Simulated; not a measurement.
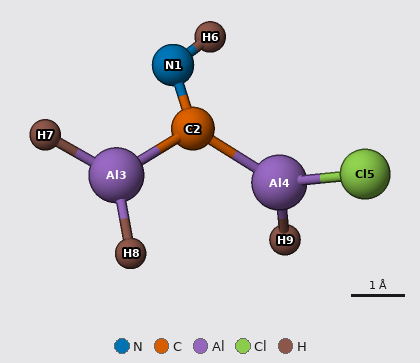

Fig. 1: The structure as given in the input (ball-and-stick view, seen at a tilt; atoms are numbered from 1 in the order of the input). Sticks mark near contacts.

CH$_{4}$Al$_{2}$ClN: frequency calculation

System: CH$_{4}$Al$_{2}$ClN.
Method: RKS PBE0/6-31G*.

It belongs to a series of runs on one base structure; here: vibrations at the highest image of the band. Figures and captions count atoms from 1; the log counts them from 0 in places.

**The input**
```yaml
crystal:
  periodic: [false, false, false]
  atoms:
    - { symbol: "N", position_ang: [-1.773589, 0.036509, 0.44638] }
    - { symbol: C, position_ang: [-0.52581, -0.064115, 0.114263] }
    - { symbol: Al, position_ang: [0.567382, 0.787788, 1.559228] }
    - { symbol: Al, position_ang: [0.403632, -0.834162, -1.456115] }
    - { symbol: Cl, position_ang: [0.670218, 0.389187, -3.159231] }
    - { symbol: H, position_ang: [-2.408906, -0.361669, -0.260454] }
    - { symbol: H, position_ang: [-0.133698, 1.369552, 2.858604] }
    - { symbol: H, position_ang: [2.15295, 0.872217, 1.334794] }
    - { symbol: H, position_ang: [1.136319, -2.241707, -1.454668] }
basis:
  gaussian: { orbitals: "6-31G*" }
hamiltonian:
  xc: pbe0
phonons: {}
```

Run as:
```bash
dft run input.yaml --threads 2 --pin off --max-ram 3072MiB --backend cpu --events-out ev --progress --plain --runs-dir out
```

**What the program printed**
```
Engine: dft, x86_64-unknown-linux-gnu
Functional definition: PBE0
  parameter a = 0.25
  parameter kappa = 0.804
  parameter beta = 0.06672455060314922
  exchange = (1 - a)*pbe_x(kappa = kappa, mu = beta*pi^2/3) + a*exact_x
  correlation = pbe_c(beta = beta)
988 factors; integrals over basis functions are off by at most 6.0e-4 eV
mean field evaluation 1: about -28289.3905 eV, gradient 4.2e1 eV
mean field evaluation 2: about -28282.8703 eV, gradient 6.5e1 eV
mean field evaluation 4: about -28293.7717 eV, gradient 6.1e0 eV
mean field evaluation 8: about -28293.8745 eV, gradient 4.5e-2 eV
mean field evaluation 16: about -28293.8745 eV, gradient 5.8e-5 eV
mean field -28293.87454599 eV, -1039.7807112880 hartree, gradient 5.8e-5 eV, S^2 0.000000; 0 other end points of the search recorded, 0 dependent functions left out
the calculation of the forces begins
reference -28293.87458747 eV, -1039.7807128127 hartree; 30, 30 occupied and 65, 65 virtual orbitals, 988 factors
these checks for a lower state are left out or cut short: stability, starts, cluster_reference, orbital_swaps, neighbouring_geometries, increment
988 factors; integrals over basis functions are off by at most 6.0e-4 eV
mean field -28293.87433188 eV, -1039.7807034196 hartree, gradient 1.4e-6 eV, S^2 0.000000; 0 other end points of the search recorded, 0 dependent functions left out
[... from here on the field's lines of each further geometry are left out, up to the last ...]
the calculation of the forces begins
reference -28293.87458763 eV, -1039.7807128183 hartree; 30, 30 occupied and 65, 65 virtual orbitals, 988 factors
these checks for a lower state are left out or cut short: stability, starts, cluster_reference, orbital_swaps, neighbouring_geometries, increment
988 factors; integrals over basis functions are off by at most 6.0e-4 eV
mean field -28293.87453811 eV, -1039.7807109985 hartree, gradient 1.1e-6 eV, S^2 0.000000; 0 other end points of the search recorded, 0 dependent functions left out
the calculation of the forces begins
reference -28293.87457960 eV, -1039.7807125232 hartree; 30, 30 occupied and 65, 65 virtual orbitals, 988 factors
WARN: phonons: modes at or below zero, which the zero-point energy, F, S and C_V leave out: 1, the lowest at -51.65 cm⁻¹. A minimum has none, and a first-order saddle one
Total energy: -28293.87458747 eV, -1039.7807128127 hartree
Atom 0 at    -1.773589     0.036509     0.446380 Å, force     0.004210    -0.010486    -0.003440 eV/Å
Atom 1 at    -0.525810    -0.064115     0.114263 Å, force     0.004912    -0.007069     0.008290 eV/Å
Atom 2 at     0.567382     0.787788     1.559228 Å, force    -0.002810     0.020658    -0.003693 eV/Å
Atom 3 at     0.403632    -0.834162    -1.456115 Å, force    -0.007057    -0.001470    -0.000541 eV/Å
Atom 4 at     0.670218     0.389187    -3.159231 Å, force    -0.001366    -0.001168    -0.002975 eV/Å
Atom 5 at    -2.408906    -0.361669    -0.260454 Å, force    -0.004159     0.009609    -0.004901 eV/Å
Atom 6 at    -0.133698     1.369552     2.858604 Å, force     0.001756    -0.005705     0.004225 eV/Å
Atom 7 at     2.152950     0.872217     1.334794 Å, force     0.000499    -0.006874     0.001429 eV/Å
Atom 8 at     1.136319    -2.241707    -1.454668 Å, force     0.004015     0.002505     0.001607 eV/Å
Dipole moment:    -0.066819    -0.291308     0.079048 e Å
Vibrations: -51.65 51.64 91.00 95.03 188.98 306.24 396.38 408.76 517.00 539.43 562.20 648.35 719.83 776.65 866.31 1325.91 1596.92 1896.97 1957.55 1962.85 3326.49 cm⁻¹, zero-point energy 1.130394 eV
```

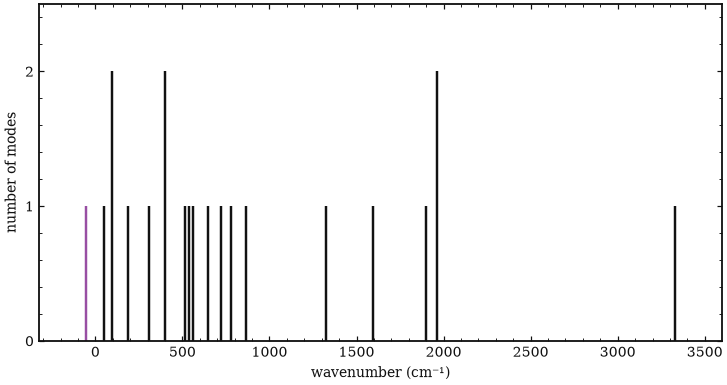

Fig. 2: Harmonic vibrational wavenumbers from the force constants; neighbouring modes closer than 15 cm⁻¹ are counted in one stick, and imaginary ones are drawn at negative wavenumbers. 21 modes from 52i to 3326 cm⁻¹, 1 imaginary beyond 8i (52i cm⁻¹): not a clean minimum; so soft a mode can be a shallow saddle, an incomplete relaxation or noise of the force constants.

**Key numbers**

- outcome: converged
- total energy: −28293.8746 eV
- mean-field energy: −28293.8746 eV
- largest force (length of the vector): 0.021 eV/Å
- hardware: 2 threads of Intel Xeon (Granite Rapids), 16 GiB of memory available, shared host
- wall time: 62 s (CPU time 1.9 min)
- peak memory: 0.22 GiB
